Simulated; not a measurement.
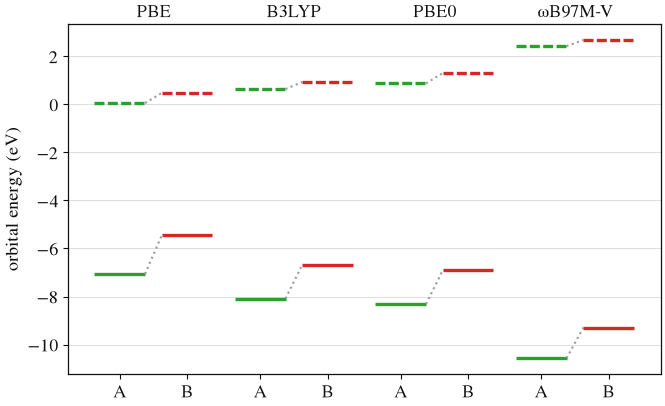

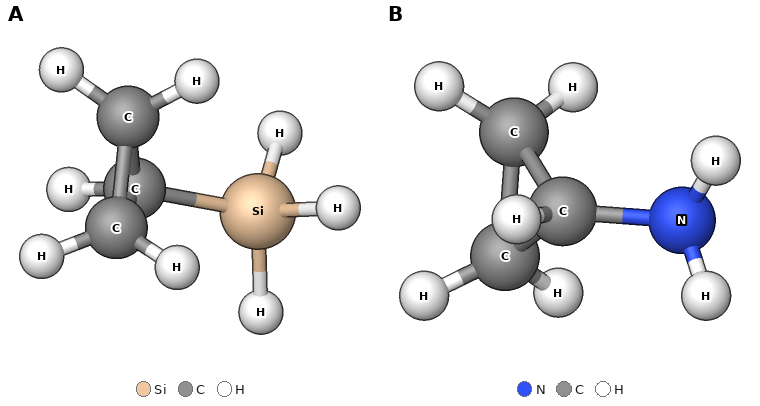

One change: A, C₃H₈Si (SMILES [SiH3]C1CC1), becomes B, C₃H₇N (SMILES NC1CC1). SiH₃ on C is replaced by NH₂. HOMO (solid) and LUMO (dashed) computed in def2-TZVPP at PBE0-D4/def2-TZVP geometries, both minima by their frequencies, gas phase. Empty levels above zero depend strongly on the basis.

**What does the change do to HOMO and LUMO?**

PBE: the HOMO rises by 1.62 eV, the LUMO rises by 0.43 eV, and the separation goes from 7.11 to 5.92 eV. B3LYP: the HOMO rises by 1.42 eV, the LUMO rises by 0.30 eV, and the separation goes from 8.72 to 7.60 eV. PBE0: the HOMO rises by 1.42 eV, the LUMO rises by 0.44 eV, and the separation goes from 9.18 to 8.20 eV. ωB97M-V: the HOMO rises by 1.27 eV, the LUMO rises by 0.26 eV, and the separation goes from 12.99 to 11.97 eV.

**Do the functionals agree on the effect?**

They agree on the direction for both levels; the HOMO shift lies between 1.27 and 1.62 eV and the LUMO shift between 0.26 and 0.44 eV, while the separations themselves differ by up to 6.1 eV between functionals.
